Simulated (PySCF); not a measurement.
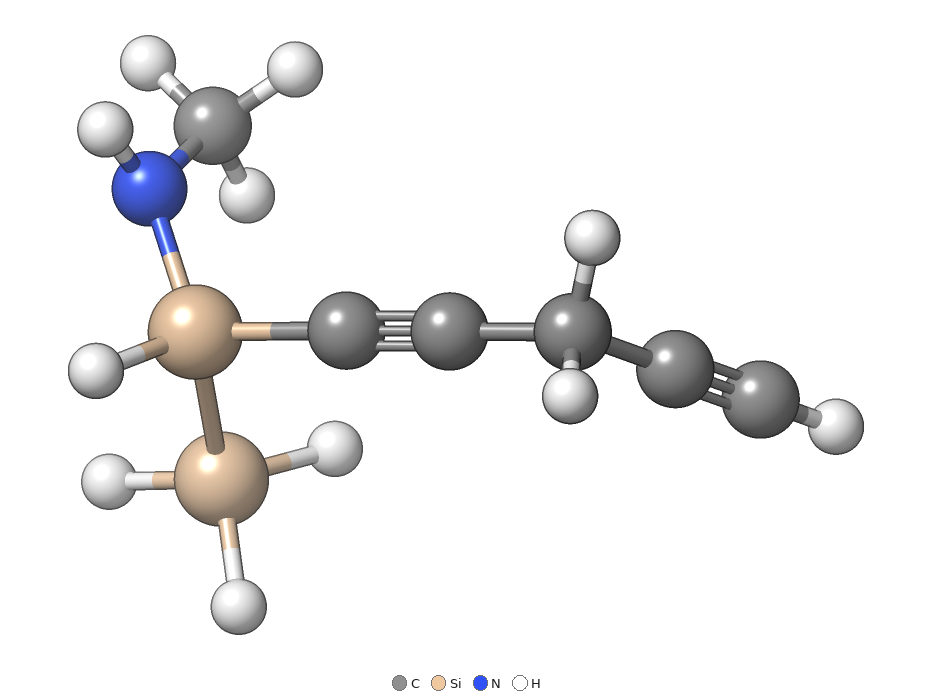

Ball-and-stick drawing of a structure. Multiple sticks mark multiple bonds (one Kekulé form).

The computed structure is the end point of a PBE0-D3(BJ)/def2-SVP optimisation. No frequency run is at hand to confirm it as a minimum.

Identify the structure.

Formula C₆H₁₁NSi₂. Its SMILES string is `C#CCC#C[Si@H]([SiH3])NC`. It has no ring. Among its groups: alkyne, Si–H bond, Si–N bond. This geometry has C1 symmetry. Coordination, clear cases only: 4 C linear; 2 C tetrahedral; 2 Si tetrahedral.

More results for the same structure follow; atom numbers are the same in all pictures, views and colours differ.

## NMR shielding

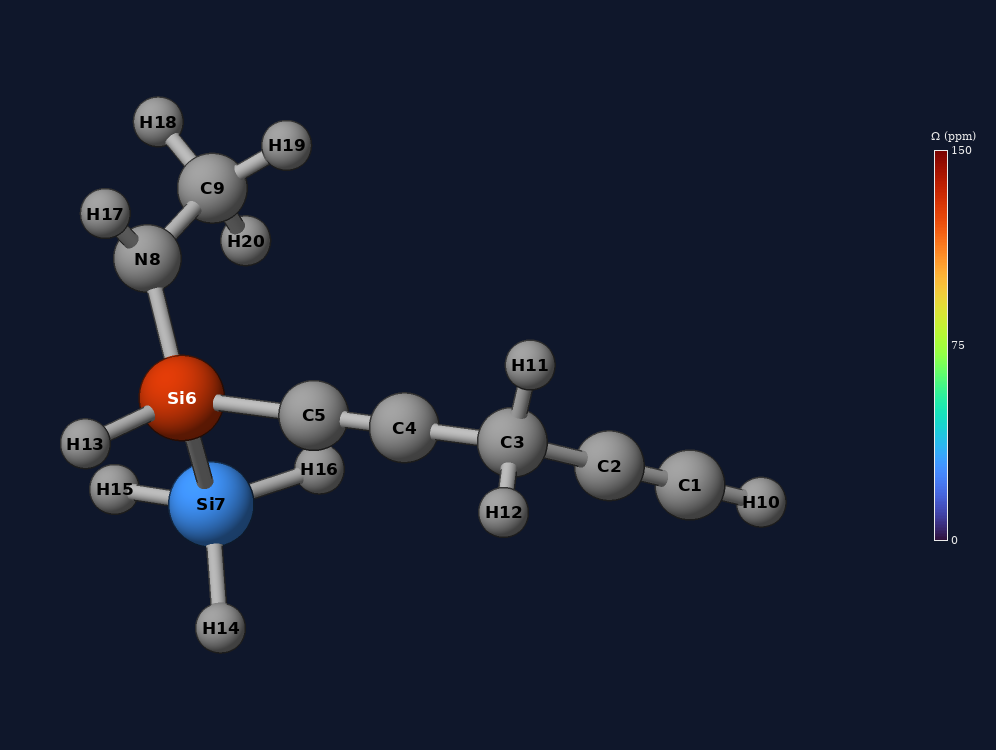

The Si atoms are coloured by the span of their shielding tensor. No frequency run is at hand to confirm it as a minimum. Level of theory: GIAO PBE0/pcSseg-1 NMR shielding, non-relativistic, IEF-PCM dimethylsulfoxide (PySCF 2.14.0). Principal shieldings σ11 ≤ σ22 ≤ σ33, span Ω = σ33 − σ11, skew κ = 3(σiso − σ22)/Ω.

Which Si atom has the most anisotropic shielding?

Answer. Si6, with a span of 128 ppm.

Give the shielding tensors of the Si atoms.

```json
{"atom": "Si6", "σ11": "349.2", "σ22": "390.5", "σ33": "477.3", "σiso": "405.7", "Ω": "128.1", "κ": "0.36"}
{"atom": "Si7", "σ11": "445.6", "σ22": "459.0", "σ33": "474.4", "σiso": "459.7", "Ω": "28.8", "κ": "0.07"}
```

Shieldings and span in ppm.

## Electronic properties

No frequency run is at hand to confirm it as a minimum. Properties computed with B3LYP/def2-SVPD, gas phase (PySCF 2.14.0). Excitations: vertical, linear response.

What is the HOMO–LUMO gap?

Answer. 6.10 eV.

Estimate the brightest of the 10 lowest singlets.

Answer. 6.49 eV.

Give the lowest vertical singlet excitation at this level.

Answer. 5.12 eV.

Give the dipole moment at this level.

Answer. 1.66 D.

## Charges

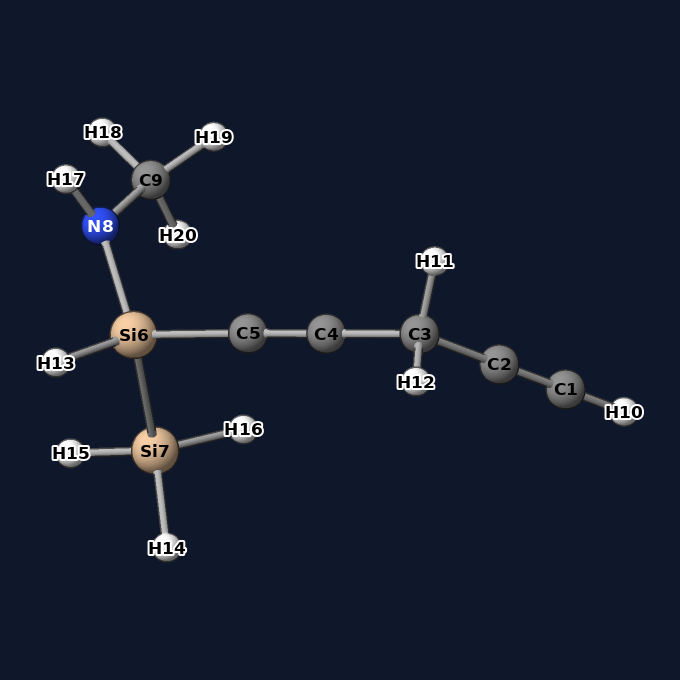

The questions are on IAO charges. No frequency run is at hand to confirm it as a minimum. Level of theory: PBE0/pcSseg-1, gas phase (PySCF 2.14.0).

Which atom carries the highest charge (most positive or least negative)?

Answer. Si6 (0.77 e).

And the lowest?

Answer. N8 (−0.66 e).

List the IAO charges.

| atom | value (e) |
| --- | --- |
| C1 | −0.23 |
| C2 | −0.02 |
| C3 | −0.28 |
| C4 | −0.01 |
| C5 | −0.38 |
| Si6 | 0.77 |
| Si7 | 0.25 |
| N8 | −0.66 |
| C9 | −0.29 |
| H10 | 0.20 |
| H11 | 0.19 |
| H12 | 0.19 |
| H13 | −0.11 |
| H14 | −0.09 |
| H15 | −0.10 |
| H16 | −0.09 |
| H17 | 0.26 |
| H18 | 0.14 |
| H19 | 0.12 |
| H20 | 0.14 |

Wall time of the runs with 20 atoms in the input: PBE0/pcSseg-1 NMR shielding (2 runs), 82 to 88 s each; PBE0-D3(BJ)/def2-SVP geometry optimisation, 5.2 min; TDDFT B3LYP/def2-SVPD, 15 min. They ran on one thread of Arm Neoverse N1. The times give a sense of scale, and aren't a controlled comparison. The hosts were shared with other jobs.
